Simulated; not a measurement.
**FH3O2Si (SMILES O[SiH](O)F): density, localisation and related maps**

Input file:

```
crystal:
  periodic: [false, false, false]
  atoms:
    - {symbol: O, position_ang: [-0.161784, 0.466473, -1.268363]}
    - {symbol: Si, position_ang: [-0.169538, -0.308687, 0.165146]}
    - {symbol: O, position_ang: [1.328656, -0.281040, 0.778147]}
    - {symbol: F, position_ang: [-1.210617, 0.437415, 1.115612]}
    - {symbol: H, position_ang: [-0.987957, 0.815894, -1.604595]}
    - {symbol: H, position_ang: [-0.589012, -1.714177, 0.089972]}
    - {symbol: H, position_ang: [1.851552, 0.516122, 0.678280]}
basis:
  gaussian: {orbitals: def2-TZVPP}
hamiltonian: {xc: pbe0, dispersion: d4}
output: {orbitals: {seedname: orbitals}}
```

Run with:

```sh
dft run in.yaml --threads 2 --pin off --events-out ev --progress --plain --max-ram 31744MiB --backend cpu
```

Geometry: PBE0-D4/def2-TZVP.

Computed with an electronic-structure code, RKS PBE0-D4/def2-TZVPP.

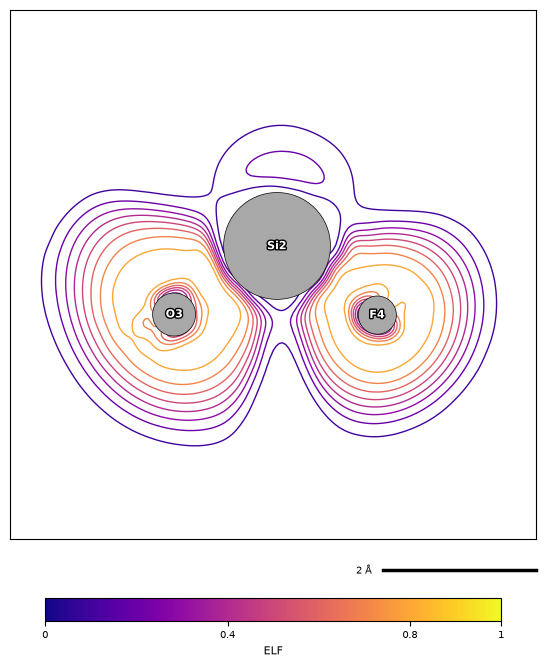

Figure 1. ELF on the plane of atoms O3, Si2 and F4. Grey discs cover the atomic cores.

Question: Read the bonding off the picture.

Answer: The section cuts through Si, O and F sites.
Si–F (1.59 Å): the ELF peaks at about 0.85 in the valence shell of F, 0.6 Å from its nucleus, and is about 0.50 at the midpoint.
Si–O (1.62 Å): the ELF peaks at about 0.90 between the atoms: a short, strongly polar bond.
The ELF also peaks beside F4 and O3, away from the bonds: lone-pair regions.

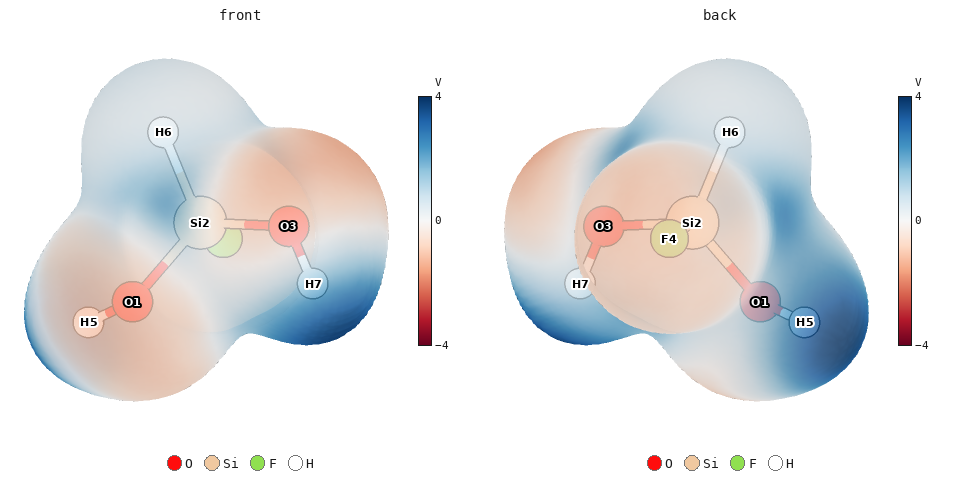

Figure 2. The molecular electrostatic potential painted on the density surface at 0.004 e/bohr³, seen from the front and from behind; the colour scale runs from red (negative) to blue (positive).

Question: Where is the surface potential most negative and most positive?

Answer: The most negative region (about −1.3 V, or −30 kcal/mol for a unit charge) lies over O3, the most positive (about +3.8 V, or +88 kcal/mol for a unit charge) over H5 and H7. O3 is a likely acceptor of a hydrogen bond.

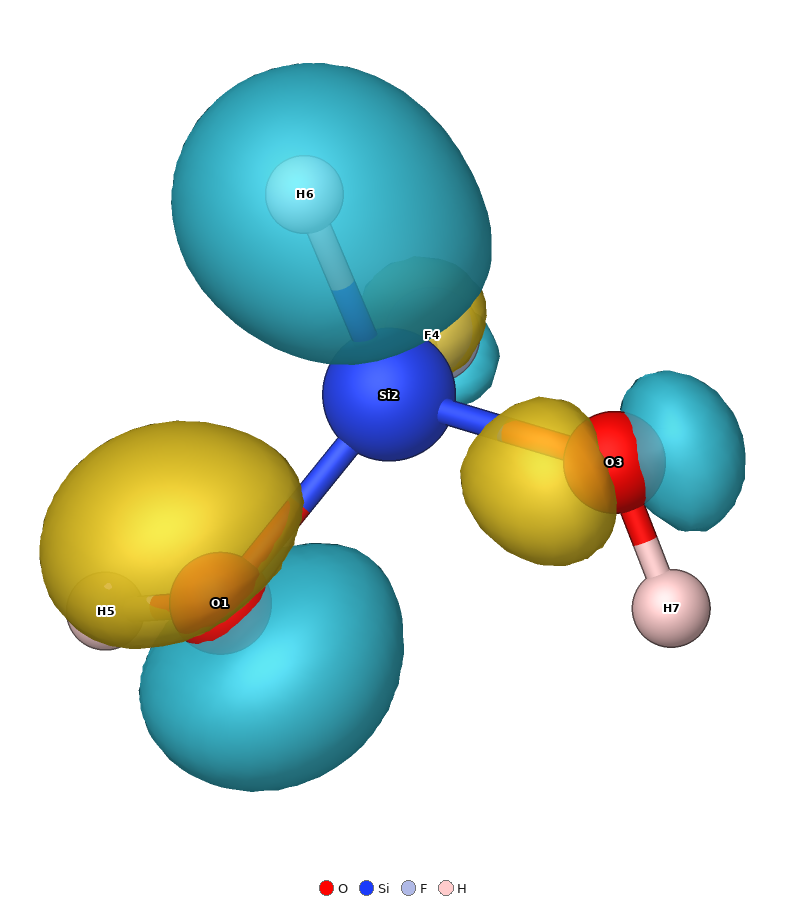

Figure 3. The HOMO at ±0.15 Å⁻³ᐟ² (yellow and cyan are the two phases), seen at a tilt.

Question: Where does this orbital lie, and at what energy?

Answer: Its weight (Hirshfeld) is mainly on O1 (about 45 %), H6 (about 20 %), Si2 (about 20 %) and O3 (about 10 %). Its energy is −9.62 eV.

The PBE0-D4/def2-TZVPP single point behind this (7 atoms in its input) took 1.7 s (wall time) on 2 threads (processor not recorded). The program was a development build.
